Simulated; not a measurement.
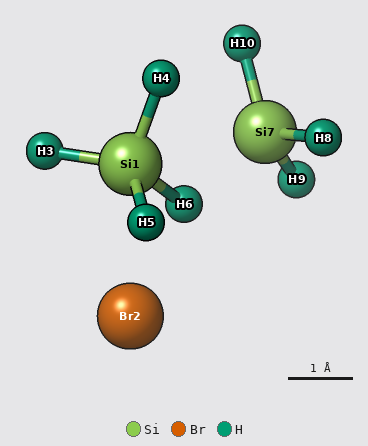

Fig. 1: The starting structure (ball-and-stick view, seen at a tilt; atoms are numbered from 1 in the order of the input). Bond lengths as drawn: H–Si 1.48 to 1.68 Å.

**Molecular dynamics, with input and output: Si2H7Br (part 1 of 3)**

- system: Si2H7Br
- method: RKS B3LYP-D4/def2-SVP

It belongs to a series of runs on one base structure; here: dynamics from the highest image of the converged band. Figures and captions count atoms from 1; the log counts them from 0 in places.

### The input
```yaml
crystal:
  periodic: [false, false, false]
  atoms:
    - { symbol: Si, position_ang: [-1.249671, 0.246312, -0.011671] }
    - { symbol: Br, position_ang: [-0.764972, -2.329654, -1.174483] }
    - { symbol: H, position_ang: [-1.871602, 0.57337, -1.310447] }
    - { symbol: H, position_ang: [-0.893088, 1.560139, 0.634472] }
    - { symbol: H, position_ang: [-1.96206, -0.537977, 1.015485] }
    - { symbol: H, position_ang: [0.078603, -0.688233, -0.456214] }
    - { symbol: Si, position_ang: [1.383985, 0.209322, 0.22467] }
    - { symbol: H, position_ang: [1.323788, 0.148392, 1.706589] }
    - { symbol: H, position_ang: [2.342069, -0.768089, -0.34667] }
    - { symbol: H, position_ang: [1.612949, 1.586418, -0.281932] }
basis:
  gaussian: { orbitals: def2-SVP }
hamiltonian:
  xc: b3lyp
  dispersion: d4
md:
  timestep: 0.5
  n_steps: 200
  ensemble: nve
  temperature: 300.0
  initial_velocities: maxwell_boltzmann
  seed: 6505
```

Hardware: 2 threads of AMD EPYC (Zen 3), 24 GiB of memory available, shared host.

Run as:
```bash
dft run input.yaml --threads 2 --pin off --max-ram 3072MiB --backend cpu --events-out ev --progress --plain --runs-dir out
```

### The program's output
```
Engine: dft, x86_64-unknown-linux-gnu
Functional definition: B3LYP
  parameter a0 = 0.2
  parameter ax = 0.72
  parameter ac = 0.81
  exchange = (1 - a0 - ax)*slater_x + ax*b88_x + a0*exact_x
  correlation = (1 - ac)*vwn_rpa_c + ac*lyp_c
1066 factors; integrals over basis functions are off by at most 4.3e-4 eV
mean field evaluation 1: about -85901.3160 eV, gradient 1.5e1 eV
mean field evaluation 2: about -85900.5872 eV, gradient 2.2e1 eV
mean field evaluation 4: about -85902.1323 eV, gradient 3.4e-1 eV
mean field evaluation 8: about -85902.1363 eV, gradient 4.1e-2 eV
mean field -85902.13628745 eV, -3156.8452820044 hartree, gradient 5.3e-5 eV, S^2 0.000000; 0 other end points of the search recorded, 0 dependent functions left out
the calculation of the forces begins
reference -85902.13656218 eV, -3156.8452921007 hartree; 35, 35 occupied and 68, 68 virtual orbitals, 1066 factors
md step     0: t =     0.00 fs  T =   300.0 K  F+E_penalty+E_count = -85902.50563985 eV  E_kin = 0.310224 eV  conserved = -85902.19541585 eV  (23 SCF iters)
these checks for a lower state are left out or cut short: starts, cluster_reference, orbital_swaps, neighbouring_geometries, increment
1066 factors; integrals over basis functions are off by at most 4.2e-4 eV
mean field evaluation 16: about -85902.1277 eV, gradient 6.7e-1 eV
mean field -85902.13207471 eV, -3156.8451271893 hartree, gradient 2.1e-5 eV, S^2 0.000000; 0 other end points of the search recorded, 0 dependent functions left out
the calculation of the forces begins
reference -85902.13234976 eV, -3156.8451372971 hartree; 35, 35 occupied and 68, 68 virtual orbitals, 1066 factors
md step     1: t =     0.50 fs  T =   295.5 K  F+E_penalty+E_count = -85902.50096039 eV  E_kin = 0.305593 eV  conserved = -85902.19536717 eV  (23 SCF iters, 3 dispersion substeps)
[... from here on the SCF iterations and repeated set-up lines of each step are left out, up to the last step ...]
md step     2: t =     1.00 fs  T =   283.2 K  F+E_penalty+E_count = -85902.48807926 eV  E_kin = 0.292829 eV  conserved = -85902.19524977 eV  (23 SCF iters, 3 dispersion substeps)
md step     3: t =     1.50 fs  T =   264.7 K  F+E_penalty+E_count = -85902.46884235 eV  E_kin = 0.273758 eV  conserved = -85902.19508409 eV  (23 SCF iters, 3 dispersion substeps)
md step     4: t =     2.00 fs  T =   242.7 K  F+E_penalty+E_count = -85902.44586690 eV  E_kin = 0.250970 eV  conserved = -85902.19489726 eV  (23 SCF iters, 3 dispersion substeps)
md step     5: t =     2.50 fs  T =   219.9 K  F+E_penalty+E_count = -85902.42211380 eV  E_kin = 0.227397 eV  conserved = -85902.19471705 eV  (23 SCF iters, 3 dispersion substeps)
md step     6: t =     3.00 fs  T =   199.1 K  F+E_penalty+E_count = -85902.40043756 eV  E_kin = 0.205868 eV  conserved = -85902.19456977 eV  (22 SCF iters, 3 dispersion substeps)
md step     7: t =     3.50 fs  T =   182.5 K  F+E_penalty+E_count = -85902.38317227 eV  E_kin = 0.188697 eV  conserved = -85902.19447565 eV  (21 SCF iters, 3 dispersion substeps)
md step     8: t =     4.00 fs  T =   171.5 K  F+E_penalty+E_count = -85902.37181632 eV  E_kin = 0.177371 eV  conserved = -85902.19444508 eV  (21 SCF iters, 3 dispersion substeps)
md step     9: t =     4.50 fs  T =   166.7 K  F+E_penalty+E_count = -85902.36686214 eV  E_kin = 0.172384 eV  conserved = -85902.19447827 eV  (22 SCF iters, 3 dispersion substeps)
md step    10: t =     5.00 fs  T =   167.5 K  F+E_penalty+E_count = -85902.36778824 eV  E_kin = 0.173222 eV  conserved = -85902.19456638 eV  (22 SCF iters, 3 dispersion substeps)
md step    11: t =     5.50 fs  T =   172.6 K  F+E_penalty+E_count = -85902.37320203 eV  E_kin = 0.178509 eV  conserved = -85902.19469267 eV  (22 SCF iters, 3 dispersion substeps)
md step    12: t =     6.00 fs  T =   180.1 K  F+E_penalty+E_count = -85902.38110273 eV  E_kin = 0.186267 eV  conserved = -85902.19483601 eV  (23 SCF iters, 3 dispersion substeps)
md step    13: t =     6.50 fs  T =   187.8 K  F+E_penalty+E_count = -85902.38921656 eV  E_kin = 0.194242 eV  conserved = -85902.19497432 eV  (23 SCF iters, 3 dispersion substeps)
md step    14: t =     7.00 fs  T =   193.7 K  F+E_penalty+E_count = -85902.39535639 eV  E_kin = 0.200272 eV  conserved = -85902.19508462 eV  (24 SCF iters, 3 dispersion substeps)
md step    15: t =     7.50 fs  T =   196.0 K  F+E_penalty+E_count = -85902.39777808 eV  E_kin = 0.202628 eV  conserved = -85902.19514971 eV  (25 SCF iters, 3 dispersion substeps)
md step    16: t =     8.00 fs  T =   193.7 K  F+E_penalty+E_count = -85902.39548351 eV  E_kin = 0.200330 eV  conserved = -85902.19515378 eV  (25 SCF iters, 3 dispersion substeps)
md step    17: t =     8.50 fs  T =   187.0 K  F+E_penalty+E_count = -85902.38845654 eV  E_kin = 0.193368 eV  conserved = -85902.19508880 eV  (25 SCF iters, 3 dispersion substeps)
md step    18: t =     9.00 fs  T =   176.8 K  F+E_penalty+E_count = -85902.37777549 eV  E_kin = 0.182817 eV  conserved = -85902.19495810 eV  (25 SCF iters, 3 dispersion substeps)
md step    19: t =     9.50 fs  T =   165.1 K  F+E_penalty+E_count = -85902.36555489 eV  E_kin = 0.170778 eV  conserved = -85902.19477736 eV  (25 SCF iters, 3 dispersion substeps)
md step    20: t =    10.00 fs  T =   154.8 K  F+E_penalty+E_count = -85902.35468300 eV  E_kin = 0.160108 eV  conserved = -85902.19457516 eV  (24 SCF iters, 3 dispersion substeps)
md step    21: t =    10.50 fs  T =   148.9 K  F+E_penalty+E_count = -85902.34835776 eV  E_kin = 0.153967 eV  conserved = -85902.19439082 eV  (24 SCF iters, 3 dispersion substeps)
md step    22: t =    11.00 fs  T =   150.1 K  F+E_penalty+E_count = -85902.34948325 eV  E_kin = 0.155221 eV  conserved = -85902.19426250 eV  (24 SCF iters, 3 dispersion substeps)
md step    23: t =    11.50 fs  T =   160.4 K  F+E_penalty+E_count = -85902.36007206 eV  E_kin = 0.165854 eV  conserved = -85902.19421809 eV  (24 SCF iters, 3 dispersion substeps)
md step    24: t =    12.00 fs  T =   180.4 K  F+E_penalty+E_count = -85902.38081384 eV  E_kin = 0.186548 eV  conserved = -85902.19426603 eV  (23 SCF iters, 3 dispersion substeps)
md step    25: t =    12.50 fs  T =   209.4 K  F+E_penalty+E_count = -85902.41094763 eV  E_kin = 0.216556 eV  conserved = -85902.19439211 eV  (24 SCF iters, 3 dispersion substeps)
md step    26: t =    13.00 fs  T =   245.6 K  F+E_penalty+E_count = -85902.44848342 eV  E_kin = 0.253919 eV  conserved = -85902.19456416 eV  (24 SCF iters, 3 dispersion substeps)
md step    27: t =    13.50 fs  T =   286.2 K  F+E_penalty+E_count = -85902.49070364 eV  E_kin = 0.295962 eV  conserved = -85902.19474209 eV  (24 SCF iters, 3 dispersion substeps)
md step    28: t =    14.00 fs  T =   328.7 K  F+E_penalty+E_count = -85902.53479268 eV  E_kin = 0.339902 eV  conserved = -85902.19489021 eV  (24 SCF iters, 3 dispersion substeps)
md step    29: t =    14.50 fs  T =   370.8 K  F+E_penalty+E_count = -85902.57841335 eV  E_kin = 0.383429 eV  conserved = -85902.19498466 eV  (24 SCF iters, 3 dispersion substeps)
md step    30: t =    15.00 fs  T =   411.1 K  F+E_penalty+E_count = -85902.62009277 eV  E_kin = 0.425071 eV  conserved = -85902.19502197 eV  (24 SCF iters, 3 dispersion substeps)
md step    31: t =    15.50 fs  T =   449.0 K  F+E_penalty+E_count = -85902.65931793 eV  E_kin = 0.464300 eV  conserved = -85902.19501824 eV  (24 SCF iters, 3 dispersion substeps)
md step    32: t =    16.00 fs  T =   484.8 K  F+E_penalty+E_count = -85902.69631660 eV  E_kin = 0.501303 eV  conserved = -85902.19501365 eV  (24 SCF iters, 3 dispersion substeps)
md step    33: t =    16.50 fs  T =   518.8 K  F+E_penalty+E_count = -85902.73150611 eV  E_kin = 0.536443 eV  conserved = -85902.19506326 eV  (23 SCF iters, 3 dispersion substeps)
md step    34: t =    17.00 fs  T =   550.7 K  F+E_penalty+E_count = -85902.76468297 eV  E_kin = 0.569447 eV  conserved = -85902.19523585 eV  (23 SCF iters, 3 dispersion substeps)
md step    35: t =    17.50 fs  T =   578.7 K  F+E_penalty+E_count = -85902.79406638 eV  E_kin = 0.598471 eV  conserved = -85902.19559501 eV  (23 SCF iters, 3 dispersion substeps)
md step    36: t =    18.00 fs  T =   598.9 K  F+E_penalty+E_count = -85902.81549940 eV  E_kin = 0.619337 eV  conserved = -85902.19616241 eV  (23 SCF iters, 3 dispersion substeps)
md step    37: t =    18.50 fs  T =   604.9 K  F+E_penalty+E_count = -85902.82235881 eV  E_kin = 0.625506 eV  conserved = -85902.19685294 eV  (23 SCF iters, 3 dispersion substeps)
md step    38: t =    19.00 fs  T =   589.6 K  F+E_penalty+E_count = -85902.80705527 eV  E_kin = 0.609654 eV  conserved = -85902.19740145 eV  (23 SCF iters, 3 dispersion substeps)
md step    39: t =    19.50 fs  T =   549.0 K  F+E_penalty+E_count = -85902.76505255 eV  E_kin = 0.567686 eV  conserved = -85902.19736626 eV  (23 SCF iters, 3 dispersion substeps)
md step    40: t =    20.00 fs  T =   488.1 K  F+E_penalty+E_count = -85902.70112006 eV  E_kin = 0.504776 eV  conserved = -85902.19634445 eV  (23 SCF iters, 3 dispersion substeps)
md step    41: t =    20.50 fs  T =   425.5 K  F+E_penalty+E_count = -85902.63443953 eV  E_kin = 0.440004 eV  conserved = -85902.19443573 eV  (24 SCF iters, 3 dispersion substeps)
md step    42: t =    21.00 fs  T =   390.2 K  F+E_penalty+E_count = -85902.59604819 eV  E_kin = 0.403479 eV  conserved = -85902.19256902 eV  (23 SCF iters, 3 dispersion substeps)
md step    43: t =    21.50 fs  T =   408.7 K  F+E_penalty+E_count = -85902.61467659 eV  E_kin = 0.422634 eV  conserved = -85902.19204228 eV  (23 SCF iters, 3 dispersion substeps)
md step    44: t =    22.00 fs  T =   488.1 K  F+E_penalty+E_count = -85902.69814926 eV  E_kin = 0.504783 eV  conserved = -85902.19336652 eV  (23 SCF iters, 3 dispersion substeps)
md step    45: t =    22.50 fs  T =   609.8 K  F+E_penalty+E_count = -85902.82627616 eV  E_kin = 0.630550 eV  conserved = -85902.19572662 eV  (23 SCF iters, 3 dispersion substeps)
md step    46: t =    23.00 fs  T =   739.5 K  F+E_penalty+E_count = -85902.96245554 eV  E_kin = 0.764676 eV  conserved = -85902.19777998 eV  (23 SCF iters, 3 dispersion substeps)
md step    47: t =    23.50 fs  T =   845.7 K  F+E_penalty+E_count = -85903.07323207 eV  E_kin = 0.874490 eV  conserved = -85902.19874216 eV  (23 SCF iters, 3 dispersion substeps)
md step    48: t =    24.00 fs  T =   911.0 K  F+E_penalty+E_count = -85903.14064552 eV  E_kin = 0.942016 eV  conserved = -85902.19862916 eV  (23 SCF iters, 3 dispersion substeps)
md step    49: t =    24.50 fs  T =   933.3 K  F+E_penalty+E_count = -85903.16302452 eV  E_kin = 0.965154 eV  conserved = -85902.19787003 eV  (23 SCF iters, 3 dispersion substeps)
md step    50: t =    25.00 fs  T =   921.0 K  F+E_penalty+E_count = -85903.14926435 eV  E_kin = 0.952371 eV  conserved = -85902.19689344 eV  (23 SCF iters, 3 dispersion substeps)
md step    51: t =    25.50 fs  T =   886.3 K  F+E_penalty+E_count = -85903.11251283 eV  E_kin = 0.916542 eV  conserved = -85902.19597090 eV  (23 SCF iters, 3 dispersion substeps)
md step    52: t =    26.00 fs  T =   842.0 K  F+E_penalty+E_count = -85903.06588041 eV  E_kin = 0.870653 eV  conserved = -85902.19522729 eV  (23 SCF iters, 3 dispersion substeps)
md step    53: t =    26.50 fs  T =   798.4 K  F+E_penalty+E_count = -85903.02027804 eV  E_kin = 0.825581 eV  conserved = -85902.19469712 eV  (23 SCF iters, 3 dispersion substeps)
md step    54: t =    27.00 fs  T =   763.3 K  F+E_penalty+E_count = -85902.98365842 eV  E_kin = 0.789290 eV  conserved = -85902.19436866 eV  (23 SCF iters, 3 dispersion substeps)
md step    55: t =    27.50 fs  T =   741.6 K  F+E_penalty+E_count = -85902.96103571 eV  E_kin = 0.766829 eV  conserved = -85902.19420676 eV  (23 SCF iters, 3 dispersion substeps)
md step    56: t =    28.00 fs  T =   735.7 K  F+E_penalty+E_count = -85902.95492505 eV  E_kin = 0.760758 eV  conserved = -85902.19416656 eV  (23 SCF iters, 3 dispersion substeps)
md step    57: t =    28.50 fs  T =   746.4 K  F+E_penalty+E_count = -85902.96599241 eV  E_kin = 0.771793 eV  conserved = -85902.19419965 eV  (23 SCF iters, 3 dispersion substeps)
md step    58: t =    29.00 fs  T =   773.2 K  F+E_penalty+E_count = -85902.99376915 eV  E_kin = 0.799504 eV  conserved = -85902.19426559 eV  (23 SCF iters, 3 dispersion substeps)
md step    59: t =    29.50 fs  T =   815.1 K  F+E_penalty+E_count = -85903.03726945 eV  E_kin = 0.842930 eV  conserved = -85902.19433967 eV  (23 SCF iters, 3 dispersion substeps)
md step    60: t =    30.00 fs  T =   871.3 K  F+E_penalty+E_count = -85903.09537099 eV  E_kin = 0.900949 eV  conserved = -85902.19442236 eV  (23 SCF iters, 3 dispersion substeps)
md step    61: t =    30.50 fs  T =   940.2 K  F+E_penalty+E_count = -85903.16683257 eV  E_kin = 0.972290 eV  conserved = -85902.19454287 eV  (23 SCF iters, 3 dispersion substeps)
md step    62: t =    31.00 fs  T =  1020.3 K  F+E_penalty+E_count = -85903.24987461 eV  E_kin = 1.055111 eV  conserved = -85902.19476394 eV  (23 SCF iters, 3 dispersion substeps)
md step    63: t =    31.50 fs  T =  1108.3 K  F+E_penalty+E_count = -85903.34128843 eV  E_kin = 1.146110 eV  conserved = -85902.19517814 eV  (23 SCF iters, 3 dispersion substeps)
md step    64: t =    32.00 fs  T =  1198.4 K  F+E_penalty+E_count = -85903.43514957 eV  E_kin = 1.239260 eV  conserved = -85902.19588977 eV  (23 SCF iters, 3 dispersion substeps)
md step    65: t =    32.50 fs  T =  1280.8 K  F+E_penalty+E_count = -85903.52144223 eV  E_kin = 1.324473 eV  conserved = -85902.19696938 eV  (23 SCF iters, 3 dispersion substeps)
md step    66: t =    33.00 fs  T =  1341.3 K  F+E_penalty+E_count = -85903.58535692 eV  E_kin = 1.387003 eV  conserved = -85902.19835346 eV  (23 SCF iters, 3 dispersion substeps)
md step    67: t =    33.50 fs  T =  1362.6 K  F+E_penalty+E_count = -85903.60874067 eV  E_kin = 1.409046 eV  conserved = -85902.19969467 eV  (22 SCF iters, 3 dispersion substeps)
md step    68: t =    34.00 fs  T =  1330.2 K  F+E_penalty+E_count = -85903.57580070 eV  E_kin = 1.375551 eV  conserved = -85902.20024981 eV  (22 SCF iters, 3 dispersion substeps)
md step    69: t =    34.50 fs  T =  1242.8 K  F+E_penalty+E_count = -85903.48424419 eV  E_kin = 1.285164 eV  conserved = -85902.19908042 eV  (22 SCF iters, 3 dispersion substeps)
md step    70: t =    35.00 fs  T =  1124.0 K  F+E_penalty+E_count = -85903.35812985 eV  E_kin = 1.162256 eV  conserved = -85902.19587428 eV  (23 SCF iters, 3 dispersion substeps)
md step    71: t =    35.50 fs  T =  1023.3 K  F+E_penalty+E_count = -85903.25015360 eV  E_kin = 1.058131 eV  conserved = -85902.19202274 eV  (23 SCF iters, 3 dispersion substeps)
md step    72: t =    36.00 fs  T =   995.3 K  F+E_penalty+E_count = -85903.21947899 eV  E_kin = 1.029215 eV  conserved = -85902.19026415 eV  (22 SCF iters, 3 dispersion substeps)
md step    73: t =    36.50 fs  T =  1063.9 K  F+E_penalty+E_count = -85903.29232905 eV  E_kin = 1.100206 eV  conserved = -85902.19212285 eV  (23 SCF iters, 3 dispersion substeps)
md step    74: t =    37.00 fs  T =  1203.7 K  F+E_penalty+E_count = -85903.44080387 eV  E_kin = 1.244673 eV  conserved = -85902.19613104 eV  (23 SCF iters, 3 dispersion substeps)
md step    75: t =    37.50 fs  T =  1357.5 K  F+E_penalty+E_count = -85903.60333867 eV  E_kin = 1.403811 eV  conserved = -85902.19952737 eV  (23 SCF iters, 3 dispersion substeps)
md step    76: t =    38.00 fs  T =  1473.3 K  F+E_penalty+E_count = -85903.72441226 eV  E_kin = 1.523560 eV  conserved = -85902.20085202 eV  (23 SCF iters, 3 dispersion substeps)
md step    77: t =    38.50 fs  T =  1525.3 K  F+E_penalty+E_count = -85903.77768258 eV  E_kin = 1.577320 eV  conserved = -85902.20036250 eV  (22 SCF iters, 3 dispersion substeps)
md step    78: t =    39.00 fs  T =  1513.9 K  F+E_penalty+E_count = -85903.76450065 eV  E_kin = 1.565519 eV  conserved = -85902.19898185 eV  (22 SCF iters, 3 dispersion substeps)
md step    79: t =    39.50 fs  T =  1454.4 K  F+E_penalty+E_count = -85903.70137102 eV  E_kin = 1.503915 eV  conserved = -85902.19745596 eV  (22 SCF iters, 3 dispersion substeps)
md step    80: t =    40.00 fs  T =  1366.1 K  F+E_penalty+E_count = -85903.60877488 eV  E_kin = 1.412621 eV  conserved = -85902.19615362 eV  (22 SCF iters, 3 dispersion substeps)
md step    81: t =    40.50 fs  T =  1266.8 K  F+E_penalty+E_count = -85903.50511498 eV  E_kin = 1.309937 eV  conserved = -85902.19517830 eV  (22 SCF iters, 3 dispersion substeps)
md step    82: t =    41.00 fs  T =  1170.2 K  F+E_penalty+E_count = -85903.40464019 eV  E_kin = 1.210129 eV  conserved = -85902.19451097 eV  (23 SCF iters, 3 dispersion substeps)
md step    83: t =    41.50 fs  T =  1086.2 K  F+E_penalty+E_count = -85903.31733922 eV  E_kin = 1.123237 eV  conserved = -85902.19410263 eV  (24 SCF iters, 3 dispersion substeps)
md step    84: t =    42.00 fs  T =  1020.8 K  F+E_penalty+E_count = -85903.24944534 eV  E_kin = 1.055540 eV  conserved = -85902.19390577 eV  (23 SCF iters, 3 dispersion substeps)
md step    85: t =    42.50 fs  T =   976.8 K  F+E_penalty+E_count = -85903.20401455 eV  E_kin = 1.010135 eV  conserved = -85902.19387945 eV  (23 SCF iters, 3 dispersion substeps)
md step    86: t =    43.00 fs  T =   955.0 K  F+E_penalty+E_count = -85903.18149629 eV  E_kin = 0.987517 eV  conserved = -85902.19397955 eV  (23 SCF iters, 3 dispersion substeps)
```

Time and hardware: the B3LYP-D4/def2-SVP dynamics run behind this (10 atoms in its input) took 6.6 min of wall time on 2 threads of AMD EPYC 7B13 (Zen 3). The machine was shared, and the program was a development build.
